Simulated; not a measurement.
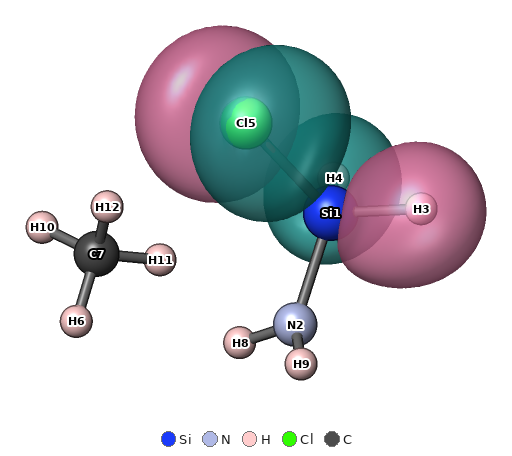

Figure. ClH₄NSi···CH₄. The HOMO−1 at ±0.08 Å⁻³ᐟ² (teal and pink are the two phases), seen at a tilt.

The reactant side of a reaction path; geometry: PBE0-D4/def2-TZVP.

Level of theory: RKS PBE0-D4/def2-TZVPP.

```yaml
atoms:
  - { symbol: Si, position_ang: [1.2321, -0.5315, -1.2896] }
  - { symbol: N, position_ang: [1.5740, 0.5945, -0.0628] }
  - { symbol: H, position_ang: [2.4483, -0.7112, -2.1107] }
  - { symbol: H, position_ang: [0.7592, -1.7847, -0.6655] }
  - { symbol: Cl, position_ang: [-0.2619, 0.0305, -2.6136] }
  - { symbol: H, position_ang: [-1.4502, 0.9866, 1.7293] }
  - { symbol: C, position_ang: [-1.7460, 0.0451, 1.2649] }
  - { symbol: H, position_ang: [0.9122, 0.7419, 0.6828] }
  - { symbol: H, position_ang: [2.0808, 1.4389, -0.2750] }
  - { symbol: H, position_ang: [-2.7283, -0.2418, 1.6388] }
  - { symbol: H, position_ang: [-1.0284, -0.7360, 1.5185] }
  - { symbol: H, position_ang: [-1.7919, 0.1676, 0.1829] }
```

### Where does this orbital lie, and at what energy?

It lies mainly on Cl5 (about 65 %), Si1 (about 15 %), H3 (about 10 %) and H4 (about 10 %). Its energy is −8.68 eV.

Time and hardware: a run of the PBE0-D4/def2-TZVPP calculation behind this (12 atoms in its input) took 2.6 s (wall time) on 4 threads of Arm Neoverse V2. The command was `dft run in.yaml --threads 4 --pin off --events-out ev --progress --plain --max-ram 9574MiB`. The host was shared, and the program was a development build.
